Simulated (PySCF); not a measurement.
**One shape, several levels: C4H5Br (SMILES C#CCCBr)**

Aim: a comparison of 6 runs (HF/3-21G, HF/def2-SVP, B3LYP/6-31G, B3LYP/6-31G*, SVWN5/pcseg-1, PBE0/def2-SVP) of C4H5Br. The job is set up through a Python script.

Program for the calculation: PySCF 2.14.0.

### Step 1. The system as given

The species is C4H5Br (10 atoms), meant as a singlet with charge 0. As SMILES, `C#CCCBr`. The coordinates come from a GFN2-xTB relaxation. This is one conformer, not always the lowest.

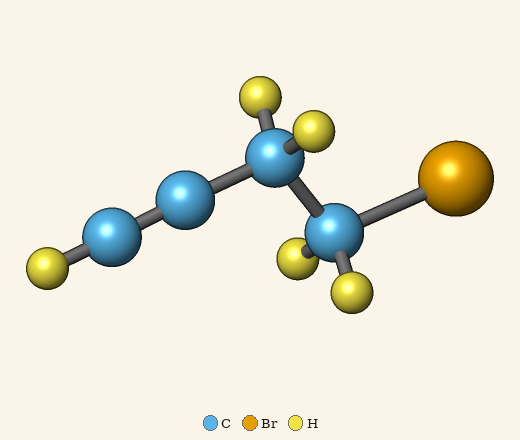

The structure, seen from a chosen angle (carbon blue, bromine amber, hydrogen yellow).

### Step 2. Energy and forces at HF/3-21G (run 1)

input.py

```python
# C#CCCBr
from pyscf import gto, scf

mol = gto.Mole()
mol.atom = '''
C     -1.008010     0.111030     2.107380
C     -0.230230    -0.006320     1.206110
C      0.679360    -0.133840     0.084450
C     -0.088100     0.064870    -1.215670
Br     1.102430    -0.091490    -2.759990
H     -1.673520     0.201990     2.912710
H      1.472610     0.614450     0.172290
H      1.140910    -1.125790     0.101750
H     -0.861100    -0.692470    -1.341990
H     -0.534320     1.057570    -1.267040
'''
mol.basis = '3-21g'
mol.verbose = 3
mol.spin = 0
mol.max_memory = 1860
mol.build()

myscf = scf.RHF(mol)
myscf.conv_tol = 1e-10
myscf.kernel()
if not myscf.converged:
    myscf = myscf.newton().run(myscf.mo_coeff, myscf.mo_occ)

energy = myscf.e_tot
print('Final energy', energy)
grad = myscf.nuc_grad_method().kernel()
myscf.analyze()
```

The run is started by

```
$ OMP_NUM_THREADS=1 python input.py
```

Standard output:

```text
converged SCF energy = -2713.51536495775
[... 13 lines left out ...]
MO #4   energy= -57.9607294731799  occ= 2
[... 7 lines left out ...]
MO #12  energy= -7.33771563436454  occ= 2
[... 7 lines left out ...]
MO #20  energy= -1.04268687147128  occ= 2
[... 7 lines left out ...]
MO #28  energy= -0.485556156497406 occ= 2
[... 7 lines left out ...]
MO #36  energy= 0.277144779102442  occ= 0
[... 7 lines left out ...]
MO #44  energy= 0.822683684405336  occ= 0
[... 7 lines left out ...]
MO #52  energy= 1.02805194682406   occ= 0
[... 7 lines left out ...]
MO #60  energy= 1.32424542697587   occ= 0
[... 7 lines left out ...]
MO #68  energy= 2.52713843030353   occ= 0
[... 11 lines left out ...]
Dipole moment(X, Y, Z, Debye): -0.96806,  0.11693,  1.36200
```

Run time: 3.6 s. Hardware: 1 thread of Intel Xeon at 2.70GHz, shared host; peak memory 0.14 GiB.

### Step 3. Energy and forces at HF/def2-SVP (run 2)

job.py

```python
from pyscf import gto

molecule = gto.Mole()
molecule.atom = '''
C     -1.904863     0.209816     3.982371
C     -0.435072    -0.011943     2.279218
C      1.283804    -0.252921     0.159587
C     -0.166485     0.122587    -2.297283
Br     2.083291    -0.172891    -5.215625
H     -3.162494     0.381706     5.504224
H      2.782830     1.161142     0.325581
H      2.156007    -2.127435     0.192280
H     -1.627243    -1.308579    -2.535994
H     -1.009718     1.998518    -2.394359
'''
molecule.max_memory = 1860
molecule.unit = 'bohr'
molecule.verbose = 3
molecule.basis = 'def2-svp'
molecule.build()

myscf = molecule.RHF()
myscf.conv_tol = 1e-10
myscf.kernel()
if not myscf.converged:
    myscf = myscf.newton().run(myscf.mo_coeff, myscf.mo_occ)

energy = myscf.e_tot
print('E = %.10f Eh' % energy)
grad = myscf.nuc_grad_method().kernel()
myscf.analyze()
```

The run is started by

```
$ OMP_NUM_THREADS=1 python job.py
```

Standard output:

```text
converged SCF energy = -2726.30432622091
[... 10 lines left out ...]
MO #1   energy= -489.961241568662  occ= 2
[... 13 lines left out ...]
MO #15  energy= -3.17654332711543  occ= 2
[... 13 lines left out ...]
MO #29  energy= -0.41088317489323  occ= 2
[... 13 lines left out ...]
MO #43  energy= 0.418787995748327  occ= 0
[... 13 lines left out ...]
MO #57  energy= 0.835468193141318  occ= 0
[... 13 lines left out ...]
MO #71  energy= 1.30333770458212   occ= 0
[... 13 lines left out ...]
MO #85  energy= 2.086846710552     occ= 0
[... 13 lines left out ...]
MO #99  energy= 2.7973226904649    occ= 0
[... 13 lines left out ...]
MO #113 energy= 4.32150451562867   occ= 0
[... 11 lines left out ...]
Dipole moment(X, Y, Z, Debye): -0.96999,  0.11534,  1.42567
```

Run time: 14 s. Hardware: 1 thread of Intel Xeon at 2.70GHz, shared host; peak memory 0.28 GiB.

### Step 4. Energy and gradient at B3LYP/6-31G (run 3)

input.py

```python
import pyscf.grad
from pyscf import gto, dft

mol = gto.Mole()
mol.atom = '''
C     -1.904863     0.209816     3.982371
C     -0.435072    -0.011943     2.279218
C      1.283804    -0.252921     0.159587
C     -0.166485     0.122587    -2.297283
Br     2.083291    -0.172891    -5.215625
H     -3.162494     0.381706     5.504224
H      2.782830     1.161142     0.325581
H      2.156007    -2.127435     0.192280
H     -1.627243    -1.308579    -2.535994
H     -1.009718     1.998518    -2.394359
'''
mol.spin = 0
mol.verbose = 4
mol.max_memory = 1860
mol.basis = '6-31g'
mol.unit = 'bohr'
mol.charge = 0
mol.build()

mf = dft.RKS(mol, xc='b3lyp')
mf.grids.level = 5
mf.conv_tol = 1e-10
mf.kernel()
if not mf.converged:
    mf = mf.newton().run(mf.mo_coeff, mf.mo_occ)

energy = mf.e_tot
print(f'total energy: {energy:.8f} hartree')
grad = mf.Gradients().kernel()
mf.analyze()
```

The run is started by

```
$ OMP_NUM_THREADS=1 python input.py
```

Standard output:

```text
PySCF version 2.14.0

[... 78 lines left out ...]
converged SCF energy = -2729.13441130643
[... 24 lines left out ...]
MO #3   energy= -56.2656842873593  occ= 2
[... 9 lines left out ...]
MO #13  energy= -6.47506427126525  occ= 2
[... 9 lines left out ...]
MO #23  energy= -0.543281243444729 occ= 2
[... 9 lines left out ...]
MO #33  energy= -0.0108933055177873 occ= 0
[... 9 lines left out ...]
MO #43  energy= 0.286024193981534  occ= 0
[... 9 lines left out ...]
MO #53  energy= 0.649503154577967  occ= 0
[... 9 lines left out ...]
MO #63  energy= 1.01901574378617   occ= 0
[... 9 lines left out ...]
MO #73  energy= 3.94380726430148   occ= 0
[... 86 lines left out ...]
Dipole moment(X, Y, Z, Debye): -0.99986,  0.11608,  1.49842
```

Wall time 33 s (1 thread of Intel Xeon at 2.70GHz, shared host); peak memory 0.73 GiB.

Runs 4 to 5 aren't shown in full; the table further down has their settings and results.

### Step 5. Energy and forces at PBE0/def2-SVP (run 6)

input.py

```python
from pyscf import gto, dft

mol = gto.M(
    atom='''
C   -1.008010   0.111030   2.107380
C   -0.230230  -0.006320   1.206110
C    0.679360  -0.133840   0.084450
C   -0.088100   0.064870  -1.215670
Br   1.102430  -0.091490  -2.759990
H   -1.673520   0.201990   2.912710
H    1.472610   0.614450   0.172290
H    1.140910  -1.125790   0.101750
H   -0.861100  -0.692470  -1.341990
H   -0.534320   1.057570  -1.267040
''',
    basis='def2-svp',
    charge=0,
    verbose=4,
    max_memory=1860,
)

myscf = dft.RKS(mol)
myscf.xc = 'pbe0'
myscf.conv_tol = 1e-10
myscf.grids.level = 5
myscf.kernel()
if not myscf.converged:
    myscf = myscf.newton().run(myscf.mo_coeff, myscf.mo_occ)

etot = myscf.e_tot
print('E = %.10f Eh' % etot)
grad = myscf.nuc_grad_method().kernel()
dip = myscf.dip_moment()
pop, q = myscf.mulliken_pop()
```

The run is started by

```
$ OMP_NUM_THREADS=1 python input.py
```

Standard output:

```text
PySCF version 2.14.0

[... 77 lines left out ...]
converged SCF energy = -2728.6026705711
[... 13 lines left out ...]
Dipole moment(X, Y, Z, Debye): -0.76994,  0.08853,  1.16816
[... 124 lines left out ...]
charge of    9H =      0.10458
```

Wall time 51 s (1 thread of Intel Xeon at 2.70GHz, shared host); peak memory 1.2 GiB.

### Step 6. The series

```csv
run,level,integration grid,energy (Eh),dipole moment (D),HOMO energy (eV),LUMO energy (eV),wall time
1,HF/3-21G,–,-2713.515365,1.68,-10.58,4.16,3.6 s
2,HF/def2-SVP,–,-2726.304326,1.73,-10.78,3.75,14 s
3,B3LYP/6-31G,5,-2729.134411,1.81,-7.54,-0.30,33 s
4,B3LYP/6-31G* (spherical functions),5,-2729.234783,1.74,-7.48,-0.32,45 s
5,SVWN5/pcseg-1,5,-2724.205121,1.36,-6.77,-1.46,41 s
6,PBE0/def2-SVP,5,-2728.602671,1.40,-7.87,-0.10,51 s
```

### Step 7. Outcome

| quantity | value |
| --- | --- |
| run 6: total energy | -2728.60267 Eh |
| run 6: dipole moment | 1.40 D |
| run 6: HOMO energy | -7.87 eV |
| run 6: LUMO energy | -0.10 eV |
| run 6: HOMO–LUMO gap | 7.77 eV |
| run 6: largest force on an atom | 1.248 eV/Å |

**Reading.** The dipole moment (its size) runs from 1.36 D (SVWN5/pcseg-1) to 1.81 D (B3LYP/6-31G). The two ends differ in method and basis. The HOMO–LUMO gap runs from 5.31 eV (SVWN5/pcseg-1) to 14.74 eV (HF/3-21G). Totals of different functionals can't be ranked against each other. All runs together took 3.1 min, the longest 51 s.
